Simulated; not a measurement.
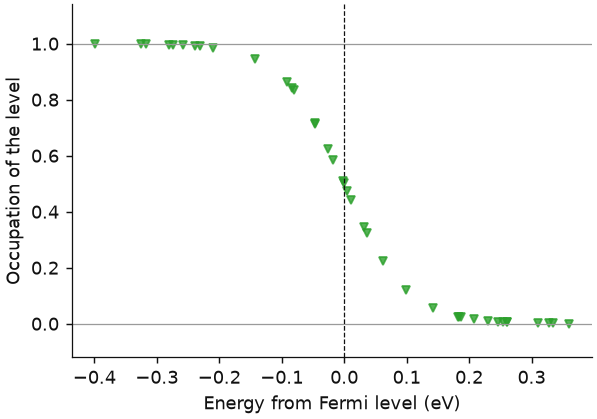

Occupations of the one-electron levels of the k mesh against their energy, from a run on MoS2, space group P6/mmm, 3 atoms in the cell, with the program.

> Name the smearing function and its width.

Fermi-Dirac smearing with a width of 0.05 eV. The occupations stay between 0 and 1 and have long exponential tails; the slope at the Fermi level is 1/(4 × width).

Timing: the run behind this (3 atoms in its input) needed 19 s of wall time on one thread of AMD EPYC 9R45 (Zen 5). The host was shared, and the program was a development build.
